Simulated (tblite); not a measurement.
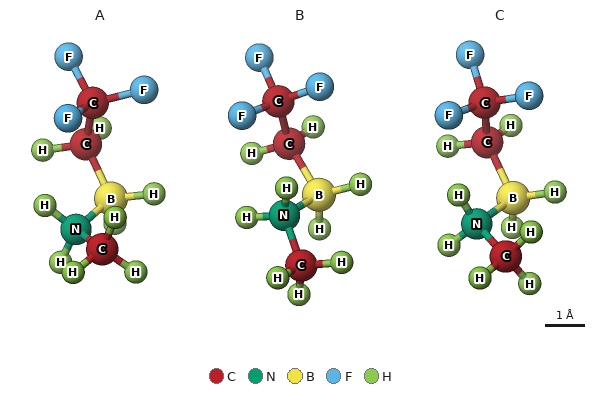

3 geometries from one relaxation of C$_{3}$H$_{9}$BF$_{3}$N, in shuffled order. A ball-and-stick model, seen from a free direction.

These are results of tblite 0.8.0, GFN2-xTB geometry optimisation, gas phase, not measurements. 

### Order the frames from highest to lowest energy.

A, C, B. They are steps 0, 96, 143, at +66.4 kJ/mol, +5.57 kJ/mol relative to the last. The energy falls by 66.4 kJ/mol in 143 geometry steps. An H atom moves most after the best rigid fit: 1.47 Å. Largest moves by element: H 1.47 Å, F 0.81 Å, N 0.65 Å, C 0.45 Å, B 0.26 Å. Some distances before and after: B–N 1.500 → 1.633 Å, B–C 1.573 → 1.646 Å, H–N 1.066 → 1.017 Å, C–F 1.392 → 1.350 Å. Among the angles between lasting bonds that change: H–B–H 106.1° → 113.7°, N–B–H 113.5° → 106.4°, F–C–F 111.6° → 104.7°. Among other motions, groups turn about B–N by about 65°, B–C by about 25°.

Time and hardware: the GFN2-xTB geometry optimisation behind this (17 atoms in its input) took 2.4 s of wall time on one thread of Intel Xeon at 2.5 GHz, with a peak memory of 0.18 GiB. The host was shared with other jobs, which can slow a run.
